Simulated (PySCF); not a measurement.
# C2H5NOSi (SMILES CO[SiH2]C#N): what the fields show

Input

```
{"job": {"kind": "nmr", "xc": "PBE0", "basis": "pcSseg-1", "pop": false}, "charge": 0, "multiplicity": 1}
C     -1.487700    -0.617600    -0.166600
O     -0.530900     0.209400    -0.759100
Si     0.777000     0.945600    -0.165000
C      1.979000    -0.306100     0.550900
N      2.697600    -1.081100     0.993300
H     -2.048700    -0.074600     0.597900
H     -2.172700    -0.949100    -0.947900
H     -1.017900    -1.490000     0.293900
H      0.489400     1.843000     0.957200
H      1.323900     1.525100    -1.377400
```

Launched as:

```sh
OMP_NUM_THREADS=1 python probes_run.py task.json out
```

Geometry: GFN2-xTB, NEB image 0 of 0 to 8.

Level of theory: PBE0/pcSseg-1, SCF density, gas phase, non-relativistic in PySCF 2.14.0.

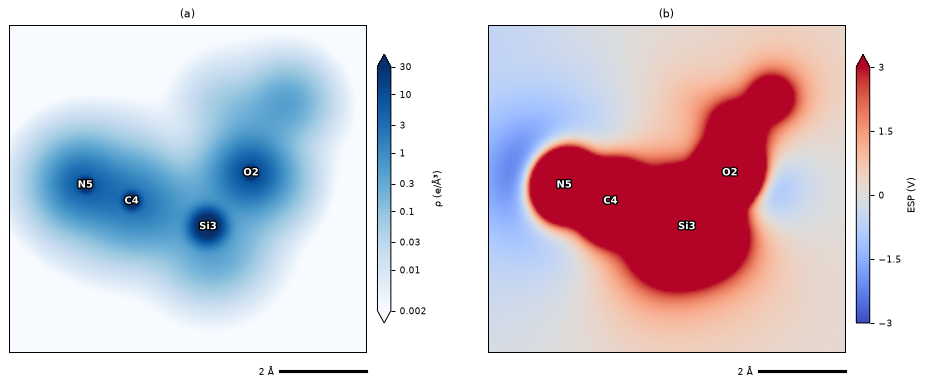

Figure 1. (a) electron density; (b) molecular electrostatic potential on the plane of atoms O2, Si3 and C4.

Q: Describe what can be read from this map.

A:
- The plane passes through O, Si, C and N nuclei.
- C–N (1.15 Å): ρ is about 3.6 e/Å³ halfway.
- Si–O (1.61 Å): the density is about 1.2 e/Å³ at the midpoint.
- C–Si (1.88 Å): ρ at the midpoint is about 0.88 e/Å³.
- In this plane, outside the dense part of the molecule, the potential is most negative (−2.1 V) near N5.

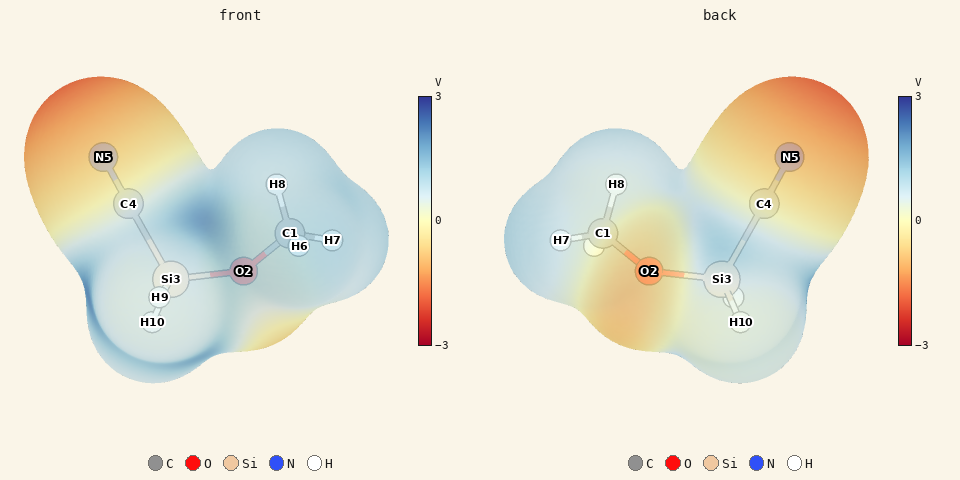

Figure 2. The molecular electrostatic potential painted on the density surface at 0.002 e/bohr³, seen from the front and from behind; the colour scale runs from red (negative) to blue (positive).

Q: Where is the surface potential most negative and most positive?

A: The most negative region (about −1.7 V) lies over N5, the most positive (about +2.0 V) over Si3. N5 is a likely acceptor of a hydrogen bond.

Q: How polar is the molecule by this calculation?

A: Its dipole moment is 3.36 D.

The PBE0/pcSseg-1 NMR shielding run behind this (10 atoms in its input) took 15 s of wall time on one thread of Arm Neoverse N1, with a peak memory of 0.52 GiB. The host was shared with other jobs, which can slow a run.
